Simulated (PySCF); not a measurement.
# BH⁺ with other numerical set-ups, part 3 of 3

PySCF 2.14.0; each run moves one setting of the base script, with the edits that it forces. Earlier steps stand in the parts before.

## Step 7: Jorge-tzp-dkh (X2C on)

Edit 5 changes basis set: 6-311++g** → jorge-tzp-dkh; spin-free X2C: off → on.

The input, input.py:

```python
from pyscf import gto, scf

mol = gto.M(
    atom='B 0 0 0; H 0 0 1.235',
    basis='jorge-tzp-dkh',
    charge=1,
    spin=1,
    symmetry=True,
    verbose=4,
)
mf = scf.UHF(mol)
mf = mf.sfx2c1e()
mf.kernel()
mf.analyze()
print('orbital energies (hartree):', [e[max(0, n-3):n+3].round(4) for e, n in zip(mf.mo_energy, mol.nelec)])
```

Command:

```bash
OMP_NUM_THREADS=1 python input.py
```

Standard output:

```text
[lines on the frontier levels of each cycle are left out]
[... 19 set-up lines left out, the same as in an earlier log ...]
num. orbitals of irrep A1 = 17
[... 6 set-up lines left out, the same as in an earlier log ...]
number of shells = 17
number of NR pGTOs = 61
number of NR cGTOs = 45
basis = jorge-tzp-dkh
[... 24 set-up lines left out, the same as in an earlier log ...]
init E= -24.9123839287132

cycle= 1 E= -24.7529883826634  delta_E= 0.159  |g|= 0.212  |ddm|= 0.695
cycle= 2 E= -24.8141050186712  delta_E= -0.0611  |g|= 0.0709  |ddm|= 0.479
cycle= 3 E= -24.8233091377463  delta_E= -0.0092  |g|= 0.0296  |ddm|= 0.146
cycle= 4 E= -24.8255009115059  delta_E= -0.00219  |g|= 0.0114  |ddm|= 0.0665
cycle= 5 E= -24.8258641956715  delta_E= -0.000363  |g|= 0.00485  |ddm|= 0.0256
cycle= 6 E= -24.8259310541025  delta_E= -6.69e-05  |g|= 0.000983  |ddm|= 0.0162
cycle= 7 E= -24.8259328254085  delta_E= -1.77e-06  |g|= 0.000331  |ddm|= 0.00218
cycle= 8 E= -24.8259330416825  delta_E= -2.16e-07  |g|= 4.04e-05  |ddm|= 0.000845
cycle= 9 E= -24.8259330442824  delta_E= -2.6e-09  |g|= 4e-06  |ddm|= 0.000106
cycle= 10 E= -24.8259330443126  delta_E= -3.02e-11  |g|= 7.21e-07  |ddm|= 1.44e-05
Extra cycle  E= -24.8259330443132  delta_E= -6.54e-13  |g|= 2.75e-07  |ddm|= 1.29e-06
converged SCF energy = -24.8259330443132  <S^2> = 0.75586798  2S+1 = 2.0058594
**** SCF Summaries ****
Total Energy =                         -24.825933044313246
Nuclear Repulsion Energy =               2.142417857975709
One-electron Energy =                  -34.943980622600535
Two-electron Energy =                    7.975629720311581
Two-electron Coulomb Energy =           11.895815351710006
DFT Exchange-Correlation Energy =       -3.920185631398425
TODO: total wave-function symmetry for Coov
alpha occupancy for each irrep:     A1  E1x  E1y  E2x  E2y  E3x  E3y
                                     3    0    0    0    0    0    0
beta  occupancy for each irrep:     A1  E1x  E1y  E2x  E2y  E3x  E3y
                                     2    0    0    0    0    0    0
**** MO energy ****
alpha MO #1 (A1 #1), energy= -8.12787504989178 occ= 1
alpha MO #2 (A1 #2), energy= -1.00759183375688 occ= 1
alpha MO #3 (A1 #3), energy= -0.809940511359832 occ= 1
alpha MO #4 (E1x #1), energy= -0.269451152275381 occ= 0
alpha MO #5 (E1y #1), energy= -0.269451152275381 occ= 0
alpha MO #6 (A1 #4), energy= -0.0320778533165527 occ= 0
alpha MO #7 (A1 #5), energy= 0.0281124577418339 occ= 0
alpha MO #8 (A1 #6), energy= 0.0712897428836943 occ= 0
alpha MO #9 (E1x #2), energy= 0.0758350195215215 occ= 0
alpha MO #10 (E1y #2), energy= 0.0758350195215215 occ= 0
alpha MO #11 (E1x #3), energy= 0.263321659081479 occ= 0
alpha MO #12 (E1y #3), energy= 0.263321659081479 occ= 0
alpha MO #13 (A1 #7), energy= 0.296158333532464 occ= 0
alpha MO #14 (E2x #1), energy= 0.308692896454791 occ= 0
alpha MO #15 (E2y #1), energy= 0.308692896454791 occ= 0
alpha MO #16 (A1 #8), energy= 0.557951473432531 occ= 0
alpha MO #17 (E1x #4), energy= 0.69033363074453 occ= 0
alpha MO #18 (E1y #4), energy= 0.69033363074453 occ= 0
alpha MO #19 (A1 #9), energy= 0.848687084517366 occ= 0
alpha MO #20 (E1x #5), energy= 1.02679221183634 occ= 0
alpha MO #21 (E1y #5), energy= 1.02679221183634 occ= 0
alpha MO #22 (A1 #10), energy= 1.12266118264433 occ= 0
alpha MO #23 (E2x #2), energy= 1.6984829670955 occ= 0
alpha MO #24 (E2y #2), energy= 1.6984829670955 occ= 0
alpha MO #25 (E3x #1), energy= 1.71065826386408 occ= 0
alpha MO #26 (E3y #1), energy= 1.71065826386408 occ= 0
alpha MO #27 (E1x #6), energy= 1.72211122539508 occ= 0
alpha MO #28 (E1y #6), energy= 1.72211122539508 occ= 0
alpha MO #29 (E2x #3), energy= 1.84529473152613 occ= 0
alpha MO #30 (E2y #3), energy= 1.84529473152613 occ= 0
alpha MO #31 (A1 #11), energy= 1.85843167839533 occ= 0
alpha MO #32 (A1 #12), energy= 1.92003731041531 occ= 0
alpha MO #33 (E1x #7), energy= 1.99056274427652 occ= 0
alpha MO #34 (E1y #7), energy= 1.99056274427652 occ= 0
alpha MO #35 (E1x #8), energy= 2.46623655456117 occ= 0
alpha MO #36 (E1y #8), energy= 2.46623655456117 occ= 0
alpha MO #37 (A1 #13), energy= 2.62811503713155 occ= 0
alpha MO #38 (A1 #14), energy= 3.06819193532332 occ= 0
alpha MO #39 (A1 #15), energy= 3.22859500420556 occ= 0
alpha MO #40 (E2x #4), energy= 3.4215679466725 occ= 0
alpha MO #41 (E2y #4), energy= 3.4215679466725 occ= 0
alpha MO #42 (E1x #9), energy= 4.22119018535728 occ= 0
alpha MO #43 (E1y #9), energy= 4.22119018535728 occ= 0
alpha MO #44 (A1 #16), energy= 4.62336993147733 occ= 0
alpha MO #45 (A1 #17), energy= 14.8560158414194 occ= 0
beta  MO #1 (A1 #1), energy= -8.1000344798075 occ= 1
beta  MO #2 (A1 #2), energy= -0.947279046695787 occ= 1
beta  MO #3 (A1 #3), energy= -0.280777618012779 occ= 0
beta  MO #4 (E1x #1), energy= -0.23091205317032 occ= 0
beta  MO #5 (E1y #1), energy= -0.23091205317032 occ= 0
beta  MO #6 (A1 #4), energy= -0.0115489579953731 occ= 0
beta  MO #7 (A1 #5), energy= 0.0491481725390859 occ= 0
beta  MO #8 (E1x #2), energy= 0.0905778431507821 occ= 0
beta  MO #9 (E1y #2), energy= 0.0905778431507821 occ= 0
beta  MO #10 (A1 #6), energy= 0.141050597448141 occ= 0
beta  MO #11 (E1x #3), energy= 0.30002296375132 occ= 0
beta  MO #12 (E1y #3), energy= 0.30002296375132 occ= 0
beta  MO #13 (E2x #1), energy= 0.320857555651983 occ= 0
beta  MO #14 (E2y #1), energy= 0.320857555651983 occ= 0
beta  MO #15 (A1 #7), energy= 0.332990250378408 occ= 0
beta  MO #16 (A1 #8), energy= 0.585126988053112 occ= 0
beta  MO #17 (E1x #4), energy= 0.705808655148892 occ= 0
beta  MO #18 (E1y #4), energy= 0.705808655148892 occ= 0
beta  MO #19 (A1 #9), energy= 0.899329396570533 occ= 0
beta  MO #20 (E1x #5), energy= 1.0402833963595 occ= 0
beta  MO #21 (E1y #5), energy= 1.0402833963595 occ= 0
beta  MO #22 (A1 #10), energy= 1.14850888546131 occ= 0
beta  MO #23 (E2x #2), energy= 1.72157908948014 occ= 0
beta  MO #24 (E2y #2), energy= 1.72157908948014 occ= 0
beta  MO #25 (E3x #1), energy= 1.72252503963202 occ= 0
beta  MO #26 (E3y #1), energy= 1.72252503963202 occ= 0
beta  MO #27 (E1x #6), energy= 1.75505840356765 occ= 0
beta  MO #28 (E1y #6), energy= 1.75505840356765 occ= 0
beta  MO #29 (E2x #3), energy= 1.8655493714332 occ= 0
beta  MO #30 (E2y #3), energy= 1.8655493714332 occ= 0
beta  MO #31 (A1 #11), energy= 1.92033950680046 occ= 0
beta  MO #32 (A1 #12), energy= 1.95158701332219 occ= 0
beta  MO #33 (E1x #7), energy= 2.03818840519192 occ= 0
beta  MO #34 (E1y #7), energy= 2.03818840519192 occ= 0
beta  MO #35 (E1x #8), energy= 2.4837797628426 occ= 0
beta  MO #36 (E1y #8), energy= 2.4837797628426 occ= 0
beta  MO #37 (A1 #13), energy= 2.65285980102844 occ= 0
beta  MO #38 (A1 #14), energy= 3.09572007129628 occ= 0
beta  MO #39 (A1 #15), energy= 3.26114183401791 occ= 0
beta  MO #40 (E2x #4), energy= 3.4332339019623 occ= 0
beta  MO #41 (E2y #4), energy= 3.4332339019623 occ= 0
beta  MO #42 (E1x #9), energy= 4.23291925443769 occ= 0
beta  MO #43 (E1y #9), energy= 4.23291925443769 occ= 0
beta  MO #44 (A1 #16), energy= 4.64002771366312 occ= 0
beta  MO #45 (A1 #17), energy= 14.8747324132462 occ= 0
 ** Mulliken pop alpha/beta on meta-lowdin orthogonal AOs **
 ** Mulliken pop       alpha | beta **
pop of  0 B 1s        1.00000 | 0.99994
pop of  0 B 2s        0.81364 | 0.46686
pop of  0 B 3s        0.00632 | 0.00252
pop of  0 B 4s        0.00009 | 0.00007
pop of  0 B 5s        0.00001 | 0.00000
pop of  0 B 2px       0.00000 | 0.00000
pop of  0 B 2py       0.00000 | 0.00000
pop of  0 B 2pz       0.68977 | 0.15912
pop of  0 B 3px       0.00000 | 0.00000
pop of  0 B 3py       0.00000 | 0.00000
pop of  0 B 3pz       0.01467 | 0.00506
pop of  0 B 4px       0.00000 | 0.00000
pop of  0 B 4py       0.00000 | 0.00000
pop of  0 B 4pz       0.00040 | 0.00017
pop of  0 B 3dxy      0.00000 | 0.00000
pop of  0 B 3dyz      0.00000 | 0.00000
pop of  0 B 3dz^2     0.00354 | 0.00204
pop of  0 B 3dxz      0.00000 | 0.00000
pop of  0 B 3dx2-y2    0.00000 | 0.00000
pop of  0 B 4dxy      0.00000 | 0.00000
pop of  0 B 4dyz      0.00000 | 0.00000
pop of  0 B 4dz^2     0.00015 | 0.00003
pop of  0 B 4dxz      0.00000 | 0.00000
pop of  0 B 4dx2-y2    0.00000 | 0.00000
pop of  0 B 4f-3      0.00000 | 0.00000
pop of  0 B 4f-2      0.00000 | 0.00000
pop of  0 B 4f-1      0.00000 | 0.00000
pop of  0 B 4f+0      0.00040 | 0.00018
pop of  0 B 4f+1      0.00000 | 0.00000
pop of  0 B 4f+2      0.00000 | 0.00000
pop of  0 B 4f+3      0.00000 | 0.00000
pop of  1 H 1s        0.45728 | 0.35410
pop of  1 H 2s        0.00973 | 0.00686
pop of  1 H 3s        0.00086 | 0.00083
pop of  1 H 2px       0.00000 | 0.00000
pop of  1 H 2py       0.00000 | 0.00000
pop of  1 H 2pz       0.00266 | 0.00196
pop of  1 H 3px       0.00000 | 0.00000
pop of  1 H 3py       0.00000 | 0.00000
pop of  1 H 3pz       0.00018 | 0.00009
pop of  1 H 3dxy      0.00000 | 0.00000
pop of  1 H 3dyz      0.00000 | 0.00000
pop of  1 H 3dz^2     0.00029 | 0.00017
pop of  1 H 3dxz      0.00000 | 0.00000
pop of  1 H 3dx2-y2    0.00000 | 0.00000
In total             3.00000 | 2.00000
 ** Mulliken atomic charges   ( Nelec_alpha | Nelec_beta ) **
charge of  0B =      0.83503  (     2.52898      1.63599 )
charge of  1H =      0.16497  (     0.47102      0.36401 )
Dipole moment(X, Y, Z, Debye): -0.00000, -0.00000,  0.83429
orbital energies (hartree): [array([-8.1279, -1.0076, -0.8099, -0.2695, -0.2695, -0.0321]), array([-8.1   , -0.9473, -0.2808, -0.2309, -0.2309])]
```

Run time: 1.1 s. Hardware: 1 thread of Intel Xeon Platinum 8488C, shared host.

Outcome: E(SCF) = -24.825933 Eh, 10 cycles, ⟨S²⟩ = 0.756.

## Step 8: Def2-svp

Edit 6 changes basis set: 6-311++g** → def2-svp.

The input, input.py:

```python
from pyscf import gto, scf

mol = gto.M(
    atom='B 0 0 0; H 0 0 1.235',
    basis='def2-svp',
    charge=1,
    spin=1,
    symmetry=True,
    verbose=4,
)
mf = scf.UHF(mol)
mf.kernel()
mf.analyze()
print('orbital energies (hartree):', [e[max(0, n-3):n+3].round(4) for e, n in zip(mf.mo_energy, mol.nelec)])
```

Command:

```bash
OMP_NUM_THREADS=1 python input.py
```

Standard output:

```text
[lines on the frontier levels of each cycle are left out]
[... 19 set-up lines left out, the same as in an earlier log ...]
num. orbitals of irrep A1 = 9
num. orbitals of irrep E1x = 4
num. orbitals of irrep E1y = 4
[... 2 set-up lines left out, the same as in an earlier log ...]
number of shells = 9
number of NR pGTOs = 31
number of NR cGTOs = 19
basis = def2-svp
[... 20 set-up lines left out, the same as in an earlier log ...]
init E= -24.8728969558111

cycle= 1 E= -24.7182361642593  delta_E= 0.155  |g|= 0.206  |ddm|= 0.869
cycle= 2 E= -24.7785240687472  delta_E= -0.0603  |g|= 0.0699  |ddm|= 0.513
cycle= 3 E= -24.7881437549858  delta_E= -0.00962  |g|= 0.0275  |ddm|= 0.194
cycle= 4 E= -24.7901757281124  delta_E= -0.00203  |g|= 0.0105  |ddm|= 0.0914
cycle= 5 E= -24.7904895942489  delta_E= -0.000314  |g|= 0.0038  |ddm|= 0.033
cycle= 6 E= -24.7905290982421  delta_E= -3.95e-05  |g|= 0.000805  |ddm|= 0.0156
cycle= 7 E= -24.7905302945667  delta_E= -1.2e-06  |g|= 0.000205  |ddm|= 0.00221
cycle= 8 E= -24.7905303833065  delta_E= -8.87e-08  |g|= 2.7e-05  |ddm|= 0.000853
cycle= 9 E= -24.7905303848278  delta_E= -1.52e-09  |g|= 2.29e-06  |ddm|= 8.7e-05
cycle= 10 E= -24.7905303848376  delta_E= -9.72e-12  |g|= 4.75e-07  |ddm|= 9.44e-06
Extra cycle  E= -24.7905303848379  delta_E= -3.09e-13  |g|= 1.83e-07  |ddm|= 1.19e-06
converged SCF energy = -24.7905303848379  <S^2> = 0.75470063  2S+1 = 2.0046951
**** SCF Summaries ****
Total Energy =                         -24.790530384837872
Nuclear Repulsion Energy =               2.142417857975709
One-electron Energy =                  -34.879879766939979
Two-electron Energy =                    7.946931524126398
Two-electron Coulomb Energy =           11.855544229965723
DFT Exchange-Correlation Energy =       -3.908612705839325
TODO: total wave-function symmetry for Coov
alpha occupancy for each irrep:     A1  E1x  E1y  E2x  E2y
                                     3    0    0    0    0
beta  occupancy for each irrep:     A1  E1x  E1y  E2x  E2y
                                     2    0    0    0    0
**** MO energy ****
alpha MO #1 (A1 #1), energy= -8.13142433429073 occ= 1
alpha MO #2 (A1 #2), energy= -0.999612630836545 occ= 1
alpha MO #3 (A1 #3), energy= -0.809158315478729 occ= 1
alpha MO #4 (E1x #1), energy= -0.272434431110175 occ= 0
alpha MO #5 (E1y #1), energy= -0.272434431110175 occ= 0
alpha MO #6 (A1 #4), energy= -0.0115878475056679 occ= 0
alpha MO #7 (A1 #5), energy= 0.0346019650747675 occ= 0
alpha MO #8 (A1 #6), energy= 0.106051248139753 occ= 0
alpha MO #9 (E1x #2), energy= 0.173162357557299 occ= 0
alpha MO #10 (E1y #2), energy= 0.173162357557299 occ= 0
alpha MO #11 (A1 #7), energy= 0.512894645485297 occ= 0
alpha MO #12 (E1x #3), energy= 0.789602219306627 occ= 0
alpha MO #13 (E1y #3), energy= 0.789602219306627 occ= 0
alpha MO #14 (E2x #1), energy= 0.89093892917486 occ= 0
alpha MO #15 (E2y #1), energy= 0.89093892917486 occ= 0
alpha MO #16 (A1 #8), energy= 1.22987591377138 occ= 0
alpha MO #17 (E1x #4), energy= 1.66259744012258 occ= 0
alpha MO #18 (E1y #4), energy= 1.66259744012258 occ= 0
alpha MO #19 (A1 #9), energy= 2.36194608075808 occ= 0
beta  MO #1 (A1 #1), energy= -8.10228220194555 occ= 1
beta  MO #2 (A1 #2), energy= -0.943539073921237 occ= 1
beta  MO #3 (A1 #3), energy= -0.280537503853121 occ= 0
beta  MO #4 (E1x #1), energy= -0.231441113594574 occ= 0
beta  MO #5 (E1y #1), energy= -0.231441113594574 occ= 0
beta  MO #6 (A1 #4), energy= 0.021849994471979 occ= 0
beta  MO #7 (A1 #5), energy= 0.0565956510409267 occ= 0
beta  MO #8 (A1 #6), energy= 0.183848988809664 occ= 0
beta  MO #9 (E1x #2), energy= 0.191998831957158 occ= 0
beta  MO #10 (E1y #2), energy= 0.191998831957158 occ= 0
beta  MO #11 (A1 #7), energy= 0.564885068518852 occ= 0
beta  MO #12 (E1x #3), energy= 0.850853029197825 occ= 0
beta  MO #13 (E1y #3), energy= 0.850853029197825 occ= 0
beta  MO #14 (E2x #1), energy= 0.915378891046801 occ= 0
beta  MO #15 (E2y #1), energy= 0.915378891046801 occ= 0
beta  MO #16 (A1 #8), energy= 1.28958677748637 occ= 0
beta  MO #17 (E1x #4), energy= 1.69153233740973 occ= 0
beta  MO #18 (E1y #4), energy= 1.69153233740973 occ= 0
beta  MO #19 (A1 #9), energy= 2.38960921900074 occ= 0
 ** Mulliken pop alpha/beta on meta-lowdin orthogonal AOs **
 ** Mulliken pop       alpha | beta **
pop of  0 B 1s        0.99999 | 0.99994
pop of  0 B 2s        0.81094 | 0.45120
pop of  0 B 3s        0.00640 | 0.00286
pop of  0 B 2px       0.00000 | 0.00000
pop of  0 B 2py       0.00000 | 0.00000
pop of  0 B 2pz       0.69310 | 0.16262
pop of  0 B 3px       0.00000 | 0.00000
pop of  0 B 3py       0.00000 | 0.00000
pop of  0 B 3pz       0.01524 | 0.00611
pop of  0 B 3dxy      0.00000 | 0.00000
pop of  0 B 3dyz      0.00000 | 0.00000
pop of  0 B 3dz^2     0.00250 | 0.00138
pop of  0 B 3dxz      0.00000 | 0.00000
pop of  0 B 3dx2-y2    0.00000 | 0.00000
pop of  1 H 1s        0.45924 | 0.36686
pop of  1 H 2s        0.00986 | 0.00706
pop of  1 H 2px       0.00000 | 0.00000
pop of  1 H 2py       0.00000 | 0.00000
pop of  1 H 2pz       0.00274 | 0.00198
In total             3.00000 | 2.00000
 ** Mulliken atomic charges   ( Nelec_alpha | Nelec_beta ) **
charge of  0B =      0.84774  (     2.52816      1.62410 )
charge of  1H =      0.15226  (     0.47184      0.37590 )

WARN: System has nonzero charge 1; the dipole moment is origin-dependent.
Location of origin: [0. 0. 0.]

Dipole moment(X, Y, Z, Debye):  0.00000,  0.00000,  0.79977
orbital energies (hartree): [array([-8.1314, -0.9996, -0.8092, -0.2724, -0.2724, -0.0116]), array([-8.1023, -0.9435, -0.2805, -0.2314, -0.2314])]
```

It took 0.85 s on 1 thread of Intel Xeon Platinum 8488C, shared host.

Outcome: E(SCF) = -24.790530 Eh (+0.7622 eV from the base), 10 cycles, ⟨S²⟩ = 0.755.

## Step 9: All runs together

What follows sums up all 3 parts.

```tsv
run	E(SCF) (hartree)	from base (eV)	cycles	gap, α spin (eV)	functions
base	-24.818541	0	10	14.69	29
cc-pvtz	-24.820118	-0.0429	10	14.69	44
spin-free X2C on	-24.825036	-0.1768	10	14.69	29
aug-cc-pvdz	-24.816449	+0.0569	10	14.66	32
density fitting weigend	-24.818441	+0.0027	10	14.69	29
jorge-tzp-dkh (X2C on)	-24.825933	not comparable	10	14.71	45
def2-svp	-24.790530	+0.7622	10	14.61	19
```

Wall time on 1 thread of Intel Xeon Platinum 8488C, shared host, start-up included: base 0.97 s; cc-pvtz 0.9 s; spin-free X2C on 0.9 s; aug-cc-pvdz 0.95 s; density fitting weigend 0.81 s; jorge-tzp-dkh (X2C on) 1.1 s; def2-svp 0.85 s.

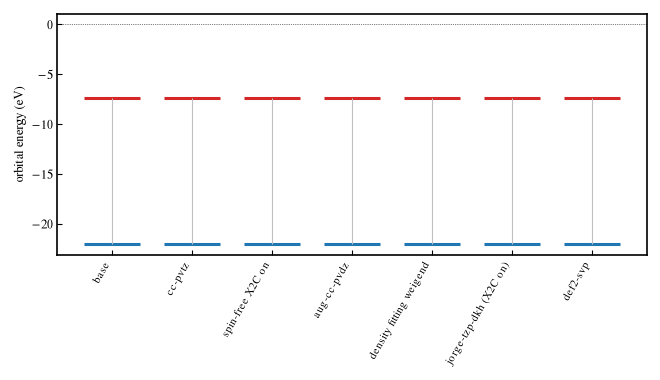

Highest filled (blue) and lowest empty (red) level of each run. Open-shell runs show the α spin alone.

In words: Of the runs whose energies can be compared, “def2-svp” moves the SCF energy most (+0.762 eV). cc-pvtz (44 functions) gives an energy 0.04 eV lower than 6-311++g** (29). Scalar relativity lowers the total energy by 0.18 eV, nearly all of it in the inner shells; a basis contracted without relativity catches only part of it. aug-cc-pvdz (32 functions) gives an energy 0.06 eV higher than 6-311++g** (29); size alone doesn't order basis sets of different families. def2-svp (19 functions) gives an energy 0.76 eV higher than 6-311++g** (29).
